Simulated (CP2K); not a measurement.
**C2H6O (SMILES CCO) at MNDOD**

What is the energy change on altering one bond length of C2H6O at MNDOD? 

The results are computed with CP2K 2026.2.

2 further runs of the same task are left out: 1 that didn't finish, 1 set aside as unsound or not needed.

### Step 1. The structure to begin with

C2H6O has 9 atoms, charge 0, and is taken as a singlet. As SMILES, `CCO`. Geometry: relaxed at PBE0-D4/def2-TZVP. This is one conformer, not always the lowest.

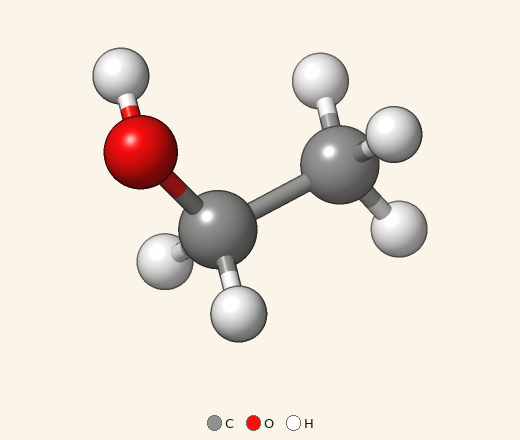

Viewed from a chosen angle; carbon grey, oxygen red, hydrogen white.

### Step 2. The energy at MNDOD

molecule.xyz

```xyz
9

C     -0.536400     0.571600    -0.468400
C      0.307400    -0.600000    -0.015300
O      1.205500    -0.261400     1.021600
H     -1.182000     0.285400    -1.302900
H      0.097600     1.400900    -0.789000
H     -1.181600     0.928100     0.340800
H      0.932300    -0.956600    -0.837500
H     -0.337800    -1.437600     0.285600
H      0.695000     0.069600     1.765000
```

calc.inp

```
&GLOBAL
    PROJECT_NAME calc
    RUN_TYPE ENERGY
    PRINT_LEVEL MEDIUM
&END
&FORCE_EVAL
    METHOD QUICKSTEP
    &DFT
        &QS
            METHOD MNDOD
            EPS_DEFAULT 1.0E-10
            &SE
                &COULOMB
                    CUTOFF [angstrom] 50
                    RC_RANGE [angstrom] 0
                &END
                &EXCHANGE
                    CUTOFF [angstrom] 50
                    RC_RANGE [angstrom] 0
                &END
            &END
        &END
        &POISSON
            PERIODIC NONE
            POISSON_SOLVER ANALYTIC
        &END
        &SCF
            SCF_GUESS ATOMIC
            EPS_SCF 1.0E-07
            MAX_SCF 80
            ADDED_MOS 8
            &DIAGONALIZATION
                ALGORITHM STANDARD
            &END
            &MIXING
                METHOD DIRECT_P_MIXING
                ALPHA 0.4
            &END
        &END
        ! extra output
        &PRINT
            &MOMENTS
                PERIODIC F
                REFERENCE COM
                MAX_MOMENT 1
            &END
            &MO ON
                ENERGIES T
                OCCUPATION_NUMBERS T
                NDIGITS 6
                &EACH
                    QS_SCF 0
                &END
                ADD_LAST NUMERIC
            &END
            &HIRSHFELD OFF
            &END
        &END
    &END
    ! structure
    &SUBSYS
        &CELL
            ABC 12.4 12.8 13.1
            PERIODIC NONE
        &END
        &TOPOLOGY
            COORD_FILE_NAME molecule.xyz
            COORD_FILE_FORMAT XYZ
            &CENTER_COORDINATES
            &END
        &END
    &END
&END
```

Launch:

```console
$ OMP_NUM_THREADS=1 cp2k.psmp -i calc.inp > calc.out 2>&1
```

Output:

```text
CP2K| version string:                                       CP2K version 2026.2
[...]
 GLOBAL| Method name                                                        CP2K
[...]
 GLOBAL| Run type                                                         ENERGY
[...]
                             - Atoms:                                          9
[...]
                             - Spherical basis functions:                     18
[...]
 Number of electrons:                                                         20
[...]
     1 P_Mix/Diag. 0.40E+00    0.0     0.64764858       -18.4389278909 -1.84E+01
[...]
    15 DIIS/Diag.  0.74E-07    0.0     0.00000008       -24.3974678310 -3.13E-13
  *** SCF run converged in    15 steps ***
  Core-core repulsion energy [eV]:                           1140.02574755404271
  Core Hamiltonian energy [eV]:                             -1044.63644326738654
  Two-electron integral energy [eV]:                        -1518.55633312913551
  Electronic energy [eV]:                                   -1803.91460983195429
  Total energy [eV]:                                         -663.88886227791158
  Atomic reference energy [eV]:                               661.26721713287679
  Heat of formation [kcal/mol]:                               -60.45657805530372
[...]
 SE_DIPOLE| Moment [Debye]          1.58657901      -0.19727107       0.05455511
 SE_DIPOLE| Derivative [a.u.]       0.00000000       0.00000000       0.00000000
 ENERGY| Total FORCE_EVAL ( QS ) energy [hartree]            -24.397467831021558
[...]
```

Run time: 0.44 s. Hardware: 1 thread of Arm Neoverse N1, shared host; peak memory 0.14 GiB.

### Step 3. The distorted shape

molecule.xyz

```xyz
9

C     -0.661399     0.642931    -0.303934
C      0.182401    -0.528669     0.149166
O      1.080501    -0.190069     1.186066
H     -1.306999     0.356731    -1.138434
H     -0.027399     1.472231    -0.624534
H     -1.306599     0.999431     0.505266
H      0.932300    -0.956600    -0.837500
H     -0.462799    -1.366269     0.450066
H      0.570001     0.140931     1.929466
```

molecule.inp

```
&GLOBAL
  PROJECT molecule
  RUN_TYPE ENERGY
  PRINT_LEVEL MEDIUM
&END GLOBAL

&FORCE_EVAL
  METHOD QUICKSTEP
  &DFT
    &QS
      METHOD MNDOD
      EPS_DEFAULT 1.0E-10
      &SE
        &COULOMB
          CUTOFF [angstrom] 50
          RC_RANGE [angstrom] 0
        &END COULOMB
        &EXCHANGE
          CUTOFF [angstrom] 50
          RC_RANGE [angstrom] 0
        &END EXCHANGE
      &END SE
    &END QS
    # isolated system
    &POISSON
      PERIODIC NONE
      POISSON_SOLVER ANALYTIC
    &END POISSON
    &SCF
      SCF_GUESS ATOMIC
      EPS_SCF 1.0E-07
      MAX_SCF 80
      ADDED_MOS 8
      &DIAGONALIZATION
        ALGORITHM STANDARD
      &END DIAGONALIZATION
      &MIXING
        METHOD DIRECT_P_MIXING
        ALPHA 0.4
      &END MIXING
    &END SCF
    &PRINT
      &MOMENTS
        PERIODIC F
        REFERENCE COM
        MAX_MOMENT 1
      &END MOMENTS
      &MO ON
        ENERGIES T
        OCCUPATION_NUMBERS T
        NDIGITS 6
        &EACH
          QS_SCF 0
        &END EACH
        ADD_LAST NUMERIC
      &END MO
      &HIRSHFELD OFF
      &END HIRSHFELD
    &END PRINT
  &END DFT
  &SUBSYS
    &CELL
      ABC 12.4 12.8 13.1
      PERIODIC NONE
    &END CELL
    &TOPOLOGY
      COORD_FILE_NAME molecule.xyz
      COORD_FILE_FORMAT XYZ
      &CENTER_COORDINATES
      &END CENTER_COORDINATES
    &END TOPOLOGY
  &END SUBSYS
&END FORCE_EVAL
```

Launch:

```console
$ OMP_NUM_THREADS=1 cp2k.psmp -i molecule.inp > molecule.out 2>&1
```

Output:

```text
CP2K| version string:                                       CP2K version 2026.2
[...]
 GLOBAL| Method name                                                        CP2K
[...]
 GLOBAL| Run type                                                         ENERGY
[...]
                             - Atoms:                                          9
[...]
                             - Spherical basis functions:                     18
[...]
 Number of electrons:                                                         20
[...]
     1 P_Mix/Diag. 0.40E+00    0.0     0.64758246       -18.5291541954 -1.85E+01
[...]
    16 DIIS/Diag.  0.60E-07    0.0     0.00000005       -24.3797378823 -1.42E-14
  *** SCF run converged in    16 steps ***
  Core-core repulsion energy [eV]:                           1129.16917971368116
  Core Hamiltonian energy [eV]:                             -1042.48749320467027
  Two-electron integral energy [eV]:                        -1500.17618469263948
  Electronic energy [eV]:                                   -1792.57558555098990
  Total energy [eV]:                                         -663.40640583730885
  Atomic reference energy [eV]:                               661.26721713287679
  Heat of formation [kcal/mol]:                               -49.33086734848940
[...]
 SE_DIPOLE| Moment [Debye]          1.63948412      -0.21731841       0.00547116
 SE_DIPOLE| Derivative [a.u.]       0.00000000       0.00000000       0.00000000
 ENERGY| Total FORCE_EVAL ( QS ) energy [hartree]            -24.379737882293263
[...]
```

Run time: 0.46 s. Hardware: 1 thread of Arm Neoverse N1, shared host; peak memory 0.14 GiB.

### Step 4. Summary of results

Level: MNDOD.

```
                                                         quantity           value
                                        first shape: total energy    -24.39747 Eh
                                       first shape: dipole moment          1.60 D
                                         first shape: HOMO energy       -11.40 eV
                                         first shape: LUMO energy         3.47 eV
                                       first shape: HOMO–LUMO gap        14.87 eV
                                   first shape: heat of formation  -60.5 kcal/mol
                                    distorted shape: total energy    -24.37974 Eh
                                   distorted shape: dipole moment          1.65 D
                                     distorted shape: HOMO energy       -11.38 eV
                                     distorted shape: LUMO energy         2.70 eV
                                   distorted shape: HOMO–LUMO gap        14.08 eV
                               distorted shape: heat of formation  -49.3 kcal/mol
energy change with the C2–H7 bond stretched from 1.093 to 1.311 Å        0.482 eV
```

What this shows: With the C2–H7 bond stretched from 1.093 to 1.311 Å the energy rises by 0.48 eV (46.5 kJ/mol). The first shape isn't relaxed at this level, so the change isn't measured from a minimum.
